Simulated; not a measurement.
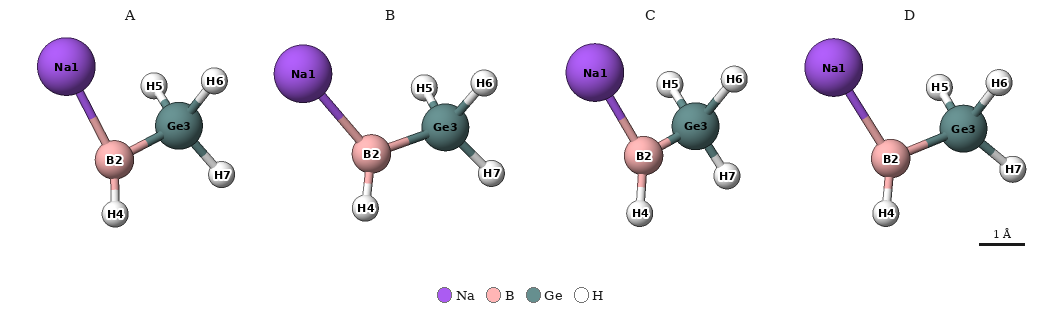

4 geometries from one relaxation of NaBGeH$_{4}$, in shuffled order. A ball-and-stick model, seen at a tilt.

Computed with RKS PBE-D4/def2-SVP. Settings: force threshold 0.03 eV/Å; at most 250 steps.

> Order the frames from highest to lowest energy.

C, A, D, B. They are steps 0, 2, 4, 8, at +5.150 eV, +0.473 eV, +0.020 eV relative to the last. Na1 moves most after the best rigid fit: 0.84 Å. Largest moves by element: Na 0.84 Å, H 0.65 Å, B 0.32 Å, Ge 0.26 Å. Among the contacts that change: B2–Ge3 1.545 → 2.067 Å, Na1–B2 2.218 → 2.495 Å, Ge3–H7 1.362 → 1.570 Å, Ge3–H5 1.665 → 1.566 Å. Among the angles between lasting bonds that change: B2–Ge3–H7 100.8° → 122.6°, Na1–B2–Ge3 98.3° → 117.7°, Na1–B2–H4 139.9° → 125.9°. The energy falls by 5.150 eV in 8 geometry steps. Largest force component: 20 eV/Å at the start, 0.019 eV/Å at the end.

The run behind this (7 atoms in its input) took 12 s (wall time) on 2 threads of Arm Neoverse V2. Command: `dft run in.yaml --threads 2 --pin off --events-out ev --progress --plain --max-ram 4352MiB`. The host was shared with other jobs. The program was a development build.
